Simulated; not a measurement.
System: C₁₀H₁₄O₆W (cis-WO2(acac)2).

```yaml
atoms:
  - { symbol: W, position_ang: [1.3708, 0.0141, 1.3824] }
  - { symbol: O, position_ang: [1.1466, -0.1066, 3.0952] }
  - { symbol: O, position_ang: [3.0834, 0.1499, 1.1662] }
  - { symbol: O, position_ang: [-0.8428, -0.0359, 1.0592] }
  - { symbol: C, position_ang: [-1.6845, 0.8846, 0.8198] }
  - { symbol: C, position_ang: [-3.1200, 0.4580, 0.6360] }
  - { symbol: C, position_ang: [-1.3331, 2.2631, 0.7337] }
  - { symbol: C, position_ang: [-0.0336, 2.7399, 0.9221] }
  - { symbol: C, position_ang: [0.2844, 4.2067, 0.8578] }
  - { symbol: O, position_ang: [1.0010, 1.9876, 1.1654] }
  - { symbol: H, position_ang: [-3.7894, 1.2932, 0.3603] }
  - { symbol: H, position_ang: [-3.1686, -0.3330, -0.1396] }
  - { symbol: H, position_ang: [-3.4808, -0.0023, 1.5792] }
  - { symbol: H, position_ang: [-2.1247, 2.9951, 0.5262] }
  - { symbol: H, position_ang: [-0.6089, 4.8256, 0.6569] }
  - { symbol: H, position_ang: [1.0447, 4.3815, 0.0687] }
  - { symbol: H, position_ang: [0.7470, 4.5222, 1.8161] }
  - { symbol: O, position_ang: [1.1764, -1.9650, 1.0312] }
  - { symbol: C, position_ang: [0.9516, -2.7305, 0.0020] }
  - { symbol: C, position_ang: [0.9026, -4.1948, 0.3341] }
  - { symbol: C, position_ang: [0.7683, -2.2690, -1.3037] }
  - { symbol: C, position_ang: [0.8394, -0.8929, -1.6680] }
  - { symbol: C, position_ang: [0.6623, -0.4830, -3.1092] }
  - { symbol: O, position_ang: [1.0601, 0.0388, -0.8336] }
  - { symbol: H, position_ang: [0.7164, -4.8248, -0.5545] }
  - { symbol: H, position_ang: [1.8609, -4.4939, 0.8072] }
  - { symbol: H, position_ang: [0.1097, -4.3719, 1.0900] }
  - { symbol: H, position_ang: [0.5766, -3.0113, -2.0896] }
  - { symbol: H, position_ang: [0.3953, -1.3270, -3.7709] }
  - { symbol: H, position_ang: [1.6054, -0.0222, -3.4693] }
  - { symbol: H, position_ang: [-0.1167, 0.3036, -3.1714] }
```

Geometry: PBE-D4/def2-SVP; core potentials replace the inner electrons of W; not at a stationary point (largest force 1.4 eV/Å).

All numbers below come from RKS PBE0-D4/def2-TZVP.

**What will maps of the electron density and electron localisation function show?**

C–O (1.27 Å): ρ is about 2.9 e/Å³ halfway; the ELF peaks at about 0.85 between the atoms; a short, strongly polar bond.
C–C (1.43 Å): ρ at the midpoint is about 2 e/Å³; the ELF peaks at about 0.95 between the atoms: a covalent bond.
C–H (1.11 Å): ρ is about 1.9 e/Å³ halfway; the ELF climbs to about 1 towards the hydrogen, as it does in any bond to H (a covalent bond by its length).
C–C (1.50 Å): the density is about 1.8 e/Å³ at the midpoint; the ELF peaks at about 0.95 between the atoms; a shared electron pair.

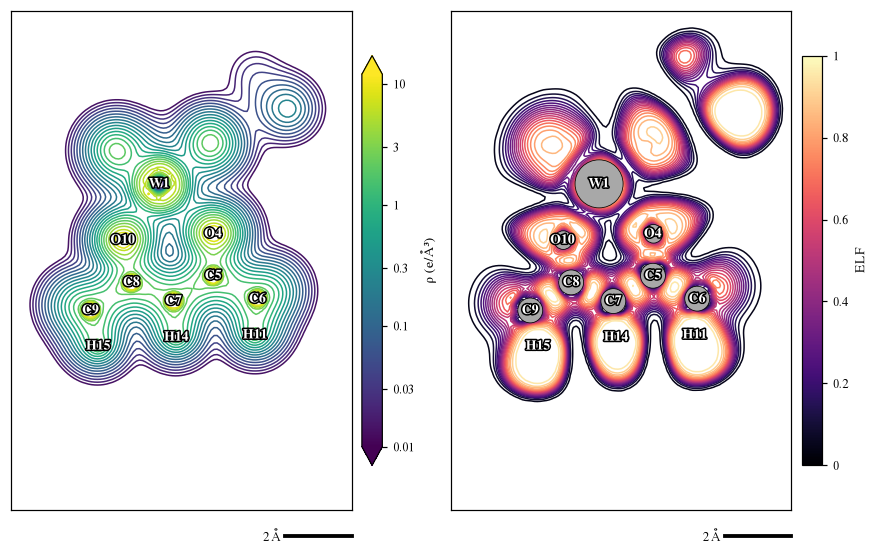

Computed electron density and electron localisation function on the plane of atoms C8, C7 and H14, in this order. Grey discs cover the atomic cores in the ELF map. 

Time and hardware: the PBE0-D4/def2-TZVP single point behind this (31 atoms in its input) needed 15 s of wall time on one NVIDIA H100 GPU, with 2 threads of AMD EPYC 7R13. Command: `dft run in.yaml --threads 2 --pin off --events-out ev --progress --plain --max-ram 32768MiB --backend cuda --devices 0, --max-vram 18GiB`. The host and GPU were shared, so the time is rough. The program was a development build.
